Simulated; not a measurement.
**2H-MoS2 on NbN(111): work function and capacitance**

Wanted: Δφ, ε and EOT of 2H-MoS2 on NbN(111).

Program: an electronic-structure code. Level of theory: plane-wave DFT, PBE-D3(BJ), built-in PAW. Results are calculated unless marked as measured.

**1. Starting point**

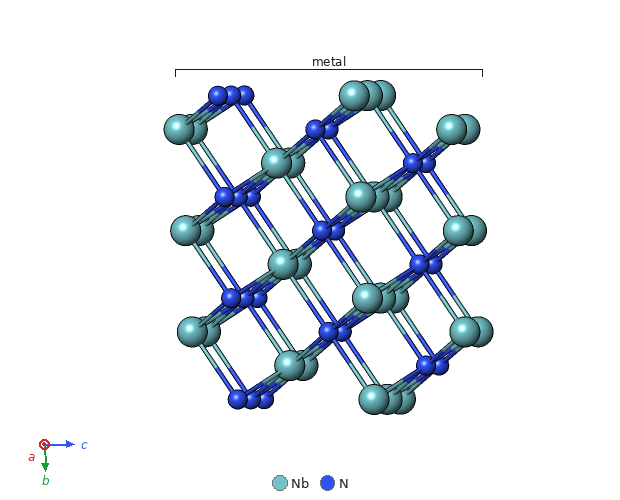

The starting structure, seen from the side, with the c axis across the page (niobium teal, nitrogen blue). 2×3×1 cells are drawn. Some periodic images of atoms are drawn too.

The cell holds 7 atoms: 4 Nb and 3 N. Its edges and angles: a = 3.180 Å, b = 3.180 Å, c = 25.458 Å, α = 90.0°, β = 90.0°, γ = 120.0°. Vacuum lies along c.

**2. The bare metal**

The metal alone, strained to the film's lattice, gives the work function from which the change is counted. The dipole correction removes the false field that a one-sided slab makes across the periodic vacuum, so each face gets a flat vacuum level of its own.

Input file input.yaml:

```yaml
crystal:
  lattice:
    - [3.18, 0.0, 0.0]
    - [-1.59, 2.753960784, 0.0]
    - [0.0, 0.0, 25.4583553212]
  atoms:
    - { symbol: Nb, position: [0.66666667, 0.33333333, 0.3535185163] }
    - { symbol: "N", position: [0.0, 0.0, 0.4023456775] }
    - { symbol: Nb, position: [0.33333333, 0.66666667, 0.4511728388] }
    - { symbol: "N", position: [0.66666667, 0.33333333, 0.5] }
    - { symbol: Nb, position: [0.0, 0.0, 0.5488271612] }
    - { symbol: "N", position: [0.33333333, 0.66666667, 0.5976543225] }
    - { symbol: Nb, position: [0.66666667, 0.33333333, 0.6464814837] }
kpoints:
  mp_grid: { grid: [12, 12, 1] }
hamiltonian:
  xc: pbe
  dispersion: d3bj
scf:
  occupations: { method: fermi_dirac, width: 0.1 }
  convergence: { dr2_threshold: 1.0e-09 }
efield:
  axis: 3
  dipole_correction: true
  ramp_position: 0.97
  ramp_width: 0.06
relax:
  f_tol: 0.005
  max_steps: 90
  constraints: [{ sites: [0, 1, 2] }]
output:
  write_potential: true
  write_density: true
  volumetric_format: npy
```

Command:

```sh
$ dft run input.yaml --threads 4 --pin off --max-ram 8192MiB --backend cpu --events-out ev --progress --plain --runs-dir out
```

Numbers of over 12 decimals in the logs are rounded to 6 here.

Log:

```text
Engine: dft, x86_64-unknown-linux-gnu
Pseudopotentials: kind: paw
Pseudopotential: Nb, paw, valence charge 13, recommended cutoff 420 eV (normal), Nb.paw
Pseudopotential: N, paw, valence charge 5, recommended cutoff 420 eV (normal), N.paw
Functional definition: PBE
  parameter kappa = 0.804
  parameter beta = 0.066725
  exchange = pbe_x(kappa = kappa, mu = beta*pi^2/3)
  correlation = pbe_c(beta = beta)
Crystal: 7 atoms, lattice volume = 222.954 Å³
Basis set: ecut = 420 eV, 4381 PW (Γ), exchange–correlation on 48×48×360 points (8 copies of the dense FFT grid, shifted against one another)
Bands: 41, of which v1, the nominal top of the filled ones, is band 34 counted from 1 (33 counted from 0)
Symmetry: 6 space group operations
k-points: 19 of 144 (time reversal used)
Non-local potential: Nb, projectors of the file, l = 0: 3, l = 1: 2, l = 2: 2, l = 3: 1
Non-local potential: N, projectors of the file, l = 0: 2, l = 1: 2, l = 2: 1
PAW form: soft (Blöchl's): semilocal exchange-correlation on the pseudo side does not see the compensation charge
PAW one-centre angular grid: Nb, 590 points (default); XC on 64 Gauss nodes
PAW one-centre angular grid: N, 110 points (default); XC on 64 Gauss nodes
Initial density: superposition of atomic densities (neutral atoms: chi_scale 0, normalization atom), corrected by the library's trained network
Initial wavefunctions: pseudopotential atomic-orbital guess
Functional: x = pbe(κ = 0.804, μ = 0.219515), c = pbe(β = 0.066725)
SCF iter   1: F=—  HF=-19367.057932 eV  |F-HF|=—  |Δ(HF+E_count)|=         —  Δρ=6.71e-3  dr2=1.01e0  ethr=1.77e-3  p=0.000 e·Å  D=1.41e-13 V/Å  ΔV_dip=-0.00 eV  dr2_dipole=2.10e-7  V_vac-E_F(+/−)=4.90/4.90 eV  ⟨swp⟩=7.1  Hψ=3661  notcnv=0
efield: sawtooth ramp at fractional position 0.9700 (set: `efield.ramp_position`, or a place that a band, a saddle search or an elastic batch's reference lends), width 0.0600; the density the first Hamiltonian is built on has a dipole p = 0.000 e·Å; the dipole correction subtracts the counter field D = 1.41e-13 V/Å, which shifts the + side's vacuum level by -0.00 eV against the − side's; the planar-averaged density in the ramp window peaks in size at 3.3e-5 e/Å³
preconditioner: auto → LDOS  [metal: Δε(μ)=0.060 eV  Ē_g=7.471 eV  σ=0.100 eV  W_gap=0.15  n_scr=18 (ndim 8)  ℏωp=14.7 eV  f_vac=0.545  D(μ)=6.10/eV (n_scr^D=18)  β→1.0]
SCF iter   2: F=—  HF=-19367.015629 eV  |F-HF|=—  |Δ(HF+E_count)|=   4.23e-2  Δρ=1.60e-3  dr2=2.02e-2  ethr=1.51e-3  p=0.000 e·Å  D=9.30e-6 V/Å  ΔV_dip=-0.00 eV  dr2_dipole=5.37e-8  V_vac-E_F(+/−)=4.81/4.81 eV  ⟨swp⟩=1.2  Hψ=938  notcnv=0
SCF iter   3: F=—  HF=-19367.014853 eV  |F-HF|=—  |Δ(HF+E_count)|=   7.76e-4  Δρ=8.32e-4  dr2=2.48e-3  ethr=3.02e-5  p=0.000 e·Å  D=4.01e-6 V/Å  ΔV_dip=-0.00 eV  dr2_dipole=9.45e-10  V_vac-E_F(+/−)=4.80/4.80 eV  ⟨swp⟩=3.5  Hψ=1570  notcnv=0
SCF iter   4: F=—  HF=-19367.014528 eV  |F-HF|=—  |Δ(HF+E_count)|=   3.25e-4  Δρ=2.11e-4  dr2=1.15e-4  ethr=3.69e-6  p=0.000 e·Å  D=1.10e-6 V/Å  ΔV_dip=-0.00 eV  dr2_dipole=2.58e-9  V_vac-E_F(+/−)=4.79/4.79 eV  ⟨swp⟩=2.3  Hψ=1376  notcnv=0
SCF iter   5: F=—  HF=-19367.014495 eV  |F-HF|=—  |Δ(HF+E_count)|=   3.33e-5  Δρ=5.10e-5  dr2=8.03e-6  ethr=1.71e-7  p=0.000 e·Å  D=4.83e-7 V/Å  ΔV_dip=-0.00 eV  dr2_dipole=1.69e-10  V_vac-E_F(+/−)=4.79/4.79 eV  ⟨swp⟩=3.1  Hψ=1678  notcnv=0
SCF iter   6: F=—  HF=-19367.014497 eV  |F-HF|=—  |Δ(HF+E_count)|=   2.57e-6  Δρ=1.57e-5  dr2=1.18e-6  ethr=1.20e-8  p=-0.000 e·Å  D=-1.66e-7 V/Å  ΔV_dip=0.00 eV  dr2_dipole=6.38e-11  V_vac-E_F(+/−)=4.79/4.79 eV  ⟨swp⟩=2.0  Hψ=1374  notcnv=0
SCF iter   7: F=—  HF=-19367.014312 eV  |F-HF|=—  |Δ(HF+E_count)|=   1.85e-4  Δρ=4.94e-6  dr2=1.24e-7  ethr=1.77e-9  p=-0.000 e·Å  D=-6.46e-8 V/Å  ΔV_dip=0.00 eV  dr2_dipole=3.11e-12  V_vac-E_F(+/−)=4.79/4.79 eV  ⟨swp⟩=3.5  Hψ=1577  notcnv=0
SCF iter   8: F=—  HF=-19367.014312 eV  |F-HF|=—  |Δ(HF+E_count)|=   3.94e-8  Δρ=2.22e-6  dr2=2.59e-8  ethr=1.85e-10  p=-0.000 e·Å  D=-2.80e-8 V/Å  ΔV_dip=0.00 eV  dr2_dipole=1.07e-13  V_vac-E_F(+/−)=4.79/4.79 eV  ⟨swp⟩=2.7  Hψ=1480  notcnv=0
SCF iter   9: F=—  HF=-19367.014312 eV  |F-HF|=—  |Δ(HF+E_count)|=  4.80e-10  Δρ=6.46e-7  dr2=1.15e-9  ethr=3.86e-11  p=-0.000 e·Å  D=-5.14e-9 V/Å  ΔV_dip=0.00 eV  dr2_dipole=1.71e-13  V_vac-E_F(+/−)=4.79/4.79 eV  ⟨swp⟩=2.9  Hψ=1483  notcnv=0
SCF iter  10: F=-19367.014312 eV  HF=-19367.014312 eV  |F-HF|=2.07e-10  |Δ(HF+E_count)|=   8.45e-9  Δρ=1.28e-7  dr2=3.58e-11  ethr=1.49e-12  p=0.000 e·Å  D=1.40e-9 V/Å  ΔV_dip=-0.00 eV  dr2_dipole=4.84e-16  V_vac-E_F(+/−)=4.79/4.79 eV  ⟨swp⟩=9.8  Hψ=5253  notcnv=0
SCF 1 converged in 10 iterations: F = -19367.014312 eV  dr2 = 3.58e-11
  greatest PAW one-centre occupation: 0.998 electrons in one spin orbital (limit 2), on the Nb atom at site 4 (counted from 0), in its partial waves of l = 0
relax step   1: F+E_penalty+E_count = -19367.01431210 eV  Δ(F+E_penalty+E_count) = +0.000e0 eV  max|allowed force component| = 1.262e0 eV/Å  Δτ_max = 0.0000 Å  (10 SCF iters, accepted)
Initial density: handed on by an earlier stage of this run
Initial wavefunctions: those handed on with the density
iter 1 solved again at ethr=5.61e-4 eV; its pass at ethr=3.10e-3 eV (dr2=3.76e-1 eV) is discarded
SCF iter   1: F=—  HF=-19367.164156 eV  |F-HF|=—  |Δ(HF+E_count)|=         —  Δρ=6.77e-3  dr2=4.19e-1  ethr=5.61e-4  p=0.000 e·Å  D=4.97e-8 V/Å  ΔV_dip=-0.00 eV  dr2_dipole=3.40e-2  V_vac-E_F(+/−)=4.76/4.76 eV  ⟨swp⟩=1.9  Hψ=2805  notcnv=0
efield: sawtooth ramp at fractional position 0.9700 (set: `efield.ramp_position`, or a place that a band, a saddle search or an elastic batch's reference lends), width 0.0600; the density the first Hamiltonian is built on has a dipole p = 0.000 e·Å; the dipole correction subtracts the counter field D = 4.97e-8 V/Å, which shifts the + side's vacuum level by -0.00 eV against the − side's; the planar-averaged density in the ramp window peaks in size at 4.9e-7 e/Å³
eigensolver tolerance schedule calibrated: the retry pair's looser diagonalisation under-reported the residual by θ = 0.10 (0.14/decade); ethr = c·dr2/N_el runs at the constant in force after the calibration composes with the one it found (an armed cap, an earlier calibration), c = 5.2e-2
preconditioner: auto → LDOS  [metal: Δε(μ)=0.059 eV  Ē_g=7.660 eV  σ=0.100 eV  W_gap=0.15  n_scr=18 (ndim 8)  ℏωp=14.7 eV  f_vac=0.549  D(μ)=6.58/eV (n_scr^D=36)  β→1.0]
[...]
SCF iter   9: F=—  HF=-19367.151543 eV  |F-HF|=—  |Δ(HF+E_count)|=  7.02e-10  Δρ=1.66e-6  dr2=1.42e-8  ethr=1.83e-10  p=0.002 e·Å  D=1.53e-3 V/Å  ΔV_dip=-0.04 eV  dr2_dipole=8.69e-10  V_vac-E_F(+/−)=4.76/4.80 eV  ⟨swp⟩=2.5  Hψ=1506  notcnv=0
SCF iter  10: F=—  HF=-19367.151543 eV  |F-HF|=—  |Δ(HF+E_count)|=   9.96e-9  Δρ=7.87e-7  dr2=2.06e-9  ethr=2.12e-11  p=0.002 e·Å  D=1.55e-3 V/Å  ΔV_dip=-0.04 eV  dr2_dipole=3.94e-14  V_vac-E_F(+/−)=4.76/4.80 eV  ⟨swp⟩=3.3  Hψ=1839  notcnv=0
SCF iter  11: F=-19367.151543 eV  HF=-19367.151543 eV  |F-HF|=1.46e-11  |Δ(HF+E_count)|=  4.80e-10  Δρ=2.01e-7  dr2=1.09e-10  ethr=1.49e-12  p=0.002 e·Å  D=1.55e-3 V/Å  ΔV_dip=-0.04 eV  dr2_dipole=3.37e-12  V_vac-E_F(+/−)=4.76/4.80 eV  ⟨swp⟩=9.8  Hψ=5445  notcnv=0
SCF 3 converged in 11 iterations: F = -19367.151543 eV  dr2 = 1.09e-10
relax step   3: F+E_penalty+E_count = -19367.15154264 eV  Δ(F+E_penalty+E_count) = -1.174e-2 eV  max|allowed force component| = 6.419e-1 eV/Å  Δτ_max = 0.1620 Å  (11 SCF iters, accepted)
[...]
relax step   4: F+E_penalty+E_count = -19367.17473016 eV  Δ(F+E_penalty+E_count) = -2.319e-2 eV  max|allowed force component| = 2.822e-1 eV/Å  Δτ_max = 0.1227 Å  (10 SCF iters, accepted)
[...]
relax step   5: F+E_penalty+E_count = -19367.18122078 eV  Δ(F+E_penalty+E_count) = -6.491e-3 eV  max|allowed force component| = 2.505e-2 eV/Å  Δτ_max = 0.0512 Å  (9 SCF iters, accepted)
SCF iter   1: F=—  HF=-19367.181491 eV  |F-HF|=—  |Δ(HF+E_count)|=         —  Δρ=2.39e-4  dr2=9.68e-4  ethr=1.49e-5  p=0.001 e·Å  D=7.91e-4 V/Å  ΔV_dip=-0.02 eV  dr2_dipole=2.79e-4  V_vac-E_F(+/−)=4.77/4.79 eV  ⟨swp⟩=1.4  Hψ=1110  notcnv=0
efield: sawtooth ramp at fractional position 0.9700 (set: `efield.ramp_position`, or a place that a band, a saddle search or an elastic batch's reference lends), width 0.0600; the density the first Hamiltonian is built on has a dipole p = 0.001 e·Å; the dipole correction subtracts the counter field D = 7.91e-4 V/Å, which shifts the + side's vacuum level by -0.02 eV against the − side's; the planar-averaged density in the ramp window peaks in size at 3.3e-7 e/Å³
preconditioner: auto → LDOS  [metal: Δε(μ)=0.026 eV  Ē_g=7.669 eV  σ=0.100 eV  W_gap=0.06  n_scr=18 (ndim 8)  ℏωp=14.7 eV  f_vac=0.547  D(μ)=6.03/eV (n_scr^D=16)  β→1.0]
SCF iter   2: F=—  HF=-19367.181474 eV  |F-HF|=—  |Δ(HF+E_count)|=   1.65e-5  Δρ=8.57e-5  dr2=4.03e-5  ethr=1.44e-6  p=0.001 e·Å  D=7.57e-4 V/Å  ΔV_dip=-0.02 eV  dr2_dipole=1.14e-5  V_vac-E_F(+/−)=4.77/4.79 eV  ⟨swp⟩=1.4  Hψ=950  notcnv=0
SCF iter   3: F=—  HF=-19367.181463 eV  |F-HF|=—  |Δ(HF+E_count)|=   1.14e-5  Δρ=5.34e-5  dr2=8.25e-6  ethr=6.02e-8  p=0.001 e·Å  D=8.00e-4 V/Å  ΔV_dip=-0.02 eV  dr2_dipole=5.76e-8  V_vac-E_F(+/−)=4.77/4.79 eV  ⟨swp⟩=3.0  Hψ=1499  notcnv=0
SCF iter   4: F=—  HF=-19367.181462 eV  |F-HF|=—  |Δ(HF+E_count)|=   3.82e-7  Δρ=6.34e-6  dr2=2.69e-7  ethr=1.23e-8  p=0.001 e·Å  D=7.73e-4 V/Å  ΔV_dip=-0.02 eV  dr2_dipole=2.24e-8  V_vac-E_F(+/−)=4.77/4.79 eV  ⟨swp⟩=2.3  Hψ=1361  notcnv=0
SCF iter   5: F=—  HF=-19367.181278 eV  |F-HF|=—  |Δ(HF+E_count)|=   1.84e-4  Δρ=2.42e-6  dr2=2.35e-8  ethr=4.02e-10  p=0.001 e·Å  D=7.61e-4 V/Å  ΔV_dip=-0.02 eV  dr2_dipole=9.54e-10  V_vac-E_F(+/−)=4.77/4.79 eV  ⟨swp⟩=3.1  Hψ=1512  notcnv=0
SCF iter   6: F=—  HF=-19367.181278 eV  |F-HF|=—  |Δ(HF+E_count)|=   8.08e-9  Δρ=5.88e-7  dr2=1.70e-9  ethr=3.51e-11  p=0.001 e·Å  D=7.53e-4 V/Å  ΔV_dip=-0.02 eV  dr2_dipole=1.43e-10  V_vac-E_F(+/−)=4.77/4.79 eV  ⟨swp⟩=2.8  Hψ=1323  notcnv=0
SCF iter   7: F=-19367.181278 eV  HF=-19367.181278 eV  |F-HF|=7.28e-12  |Δ(HF+E_count)|=  9.09e-11  Δρ=2.16e-7  dr2=3.97e-10  ethr=1.49e-12  p=0.001 e·Å  D=7.49e-4 V/Å  ΔV_dip=-0.02 eV  dr2_dipole=1.04e-11  V_vac-E_F(+/−)=4.77/4.79 eV  ⟨swp⟩=10.1  Hψ=5580  notcnv=0
SCF 6 converged in 7 iterations: F = -19367.181278 eV  dr2 = 3.97e-10
relax step   6: F+E_penalty+E_count = -19367.18127840 eV  Δ(F+E_penalty+E_count) = -5.763e-5 eV  max|allowed force component| = 2.175e-3 eV/Å  Δτ_max = 0.0034 Å  (7 SCF iters, accepted)
NSCF: frozen V_eff on 19 k-points
the band table was solved once a step of the walk had ended and its energy, with any forces and stress, was formed, with the checks that follow a solve (3793 applications of the Hamiltonian). They found nothing against the state; the energy, forces and stress were not computed again (output.eigenvalues in the input reference)
WARN: The output density's exchange-correlation potential varies sharply where the density is thin. Do not read a vacuum level from v_tot or v_xc, or from such a field of the output density. On a cell that repeats whose density bears no net charge and no dipole along the vacuum's axis use v_es (v_loc + v_h of the components); under efield.dipole_correction with no amplitude use v_es + v_field, which holds any externa [...]
SCF converged after 7 iterations
Free energy (F): -19367.181278 eV
Harris-Foulkes:  -19367.181278 eV  (|F-HF|=7.28e-12)
Internal energy: -19366.989152 eV  (E = F + TS)
E sigma→0 (E₀):  -19367.085215 eV
Entropy (-TS):   -0.192126 eV (-27.447 meV/atom)
Fermi energy:    4.465063 eV
Dipole field:    D = 0.000753 V/Å  (p = 0.000927 e·Å, saw-weighted, corrected)
Work function:   Φ+ = 4.7728 eV   Φ− = 4.7919 eV
Levels:          The Fermi level and band energies are counted from a zero that moves with the ramp; work functions are not
--- Per-component energies (eV) ---
  E_band       = -1145.601663
  E_kinetic    = 1966.516422
  E_local      = -83549.575279  (includes V_loc(G=0)·N_el)
  E_nonlocal   = 611.762096
  E_hartree    = 40694.421821
  E_xc         = -881.020752
  E_vxc        = -1079.404597  (∫ρ·V_xc dr)
  E_paw        = -12673.013096  (= ΣΔE_a)
  E_vpaw       = -483.746198  (= ΣTr[D̂ρ^β])
  E_aug_tail   = 0.000298  (compensation charges beyond the density's cutoff)
  E_efield     = 0.000000  (sawtooth field / dipole correction)
  E_vefield    = -0.000276  (∫n·V_field dr)
  E_ewald      = 34466.745276
  E_disp       = -2.825938  (pairwise vdW)
  E_smearing   = -0.192126  (= −TS)
  E_closure    = -0.000000  (closes the sum)
  Σ components = -19367.181278   (vs F -19367.181278, Δ=0.00e0)
--- Forces (eV/Å), atoms counted from 1 ---
  atom   1  Nb     0.00000000     0.00000000     1.95034668
  atom   2  N     -0.00000000    -0.00000000    -0.90607884
  atom   3  Nb    -0.00000000    -0.00000000    -1.04660754
  atom   4  N      0.00000000     0.00000000     0.00060826
  atom   5  Nb     0.00000000     0.00000000    -0.00121686
  atom   6  N      0.00000000     0.00000000     0.00217485
  atom   7  Nb     0.00000000    -0.00000000     0.00078332
  max |Σ_I F_I| component: 9.86e-6 eV/Å
--- Band table (eV; the first three rows and the last of 19) ---
  k-point 0: bands = [... 30 lower, 2.8804, 3.5203, 3.6352, 3.6404, 3.6404, 3.9624, 4.6486, 4.6486, ... 3 higher]
  k-point 1: bands = [... 30 lower, 2.9248, 3.2855, 3.6080, 3.7370, 3.7647, 4.0613, 4.7534, 4.8205, ... 3 higher]
  k-point 2: bands = [... 30 lower, 3.1560, 3.2602, 3.4701, 4.0539, 4.0970, 4.2477, 4.9200, 5.0013, ... 3 higher]
  k-point 18: bands = [... 30 lower, 3.3534, 3.5210, 3.5628, 4.7875, 4.8246, 4.8675, 5.8653, 5.9954, ... 3 higher]
--- Relaxed structure (6 steps of the walk, 6 accepted, 0 SCFs on fresh bases) ---
  F+E_penalty+E_count = -19367.18127840 eV   max|allowed force component| = 2.175e-3 eV/Å
  atoms:
    - { symbol: Nb, position: [0.666667, 0.333333, 0.353519] }
    - { symbol: N, position: [5.211250928537752e-17, 5.286776313154903e-17, 0.4023456775] }
    - { symbol: Nb, position: [0.333333, 0.666667, 0.451173] }
    - { symbol: N, position: [0.666667, 0.333333, 0.501181] }
    - { symbol: Nb, position: [5.767346924721706e-17, 5.427059295321746e-17, 0.552928] }
    - { symbol: N, position: [0.333333, 0.666667, 0.601167] }
    - { symbol: Nb, position: [0.666667, 0.333333, 0.641685] }
```

The job ended after 20 s (4 threads of Intel Xeon 6975P-C (Granite Rapids), shared host; peak memory 0.64 GiB; 68 s of CPU time).

This run has no spin polarisation although its electron count is odd.

Step by step:

```csv
step,energy less that of the first step (eV),largest force component (eV/Å)
1,0.0000,1.2619
2,-0.1255,0.5475
3,-0.1372,0.6419
4,-0.1604,0.2822
5,-0.1669,0.0250
6,-0.1670,0.0022
```

The run keeps the 6 symmetry operations that it works with, so distortions that break them were not tested.

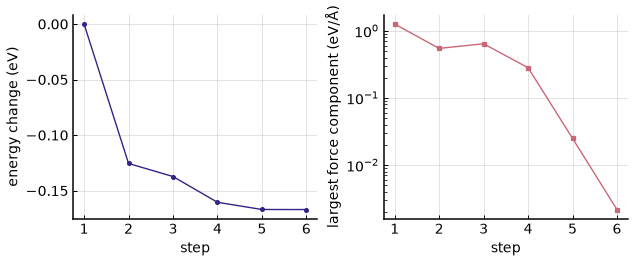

Energy and largest force along the relaxation.

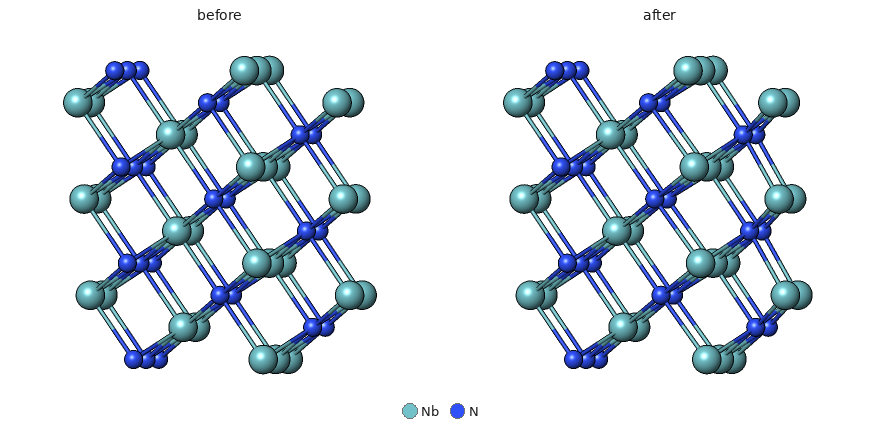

The structure before and after the relaxation, drawn at the same scale.

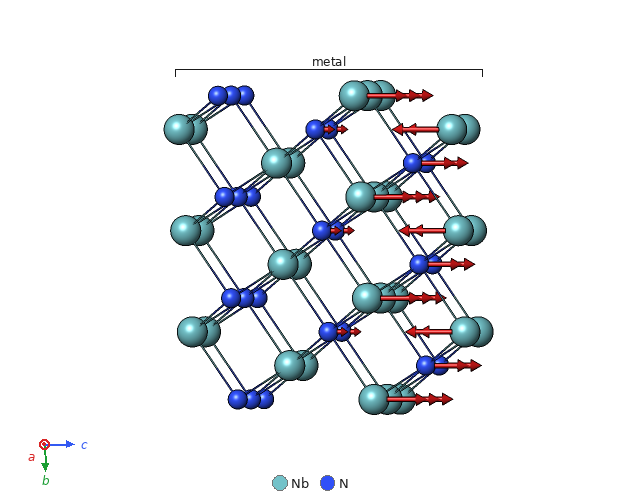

Displacements in the relaxation, exaggerated; the longest in the cell stands for 0.12 Å. 2×3×1 cells are drawn. Some periodic images of atoms are drawn too.

The atoms that moved most (Å):

```csv
atom,dx,dy,dz,length
Nb7,0.000,0.000,-0.122,0.122
Nb5,0.000,0.000,0.104,0.104
N6,0.000,0.000,0.089,0.089
N4,0.000,0.000,0.030,0.030
```

This step gave:

```yaml
energy_at_zero_smearing: -19367.0852 eV
work_function_upper_face: 4.773 eV
dipole_along_the_normal: 9.27e-4 e·Å
```

Running mean over 2.486 and then 6.263 Å of the planar mean; the ramp of the sawtooth is left out. Table of electron's electrostatic potential energy less the Fermi level by z:

```csv
z (Å),electron's electrostatic potential energy less the Fermi level (eV)
3,4.77
4,4.62
5,3.59
6,1.36
7,-1.44
8,-4.36
9,-7.27
10,-10.0
11,-12.2
12,-13.3
13,-13.7
14,-13.2
15,-11.4
16,-8.73
17,-5.89
18,-2.89
19,0.253
20,2.88
21,4.40
22,4.73
```

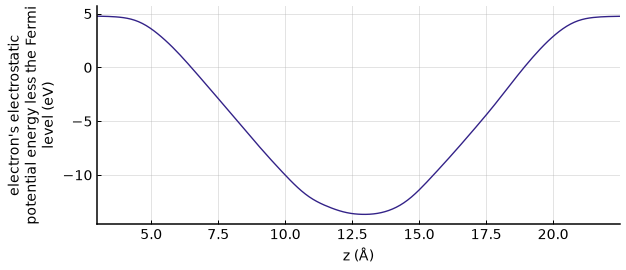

Electron's electrostatic potential energy less the Fermi level, plotted against z.

The relaxation took 6 steps and lowered the energy by 0.17 eV; the largest force on the free atoms ends at 0.0022 eV/Å.

The work function of the upper face is 4.77 eV.

(Continued in part 2 of 6.)

[Logs are printed without paths, hosts, clocks, repeated set-up lines and the standing remarks that a program may print on its own settings, such as how far it seeks lower states.]

[Hosts, paths, dates, database ids (printed as entryN), source tags and the programs' standing remarks are cut or masked in the printed files.]

[Maps of the electrostatic potential energy from the program leave out the sawtooth potential of an applied field or a dipole correction, so their vacuum need not be flat; planar profiles and work functions include it.]
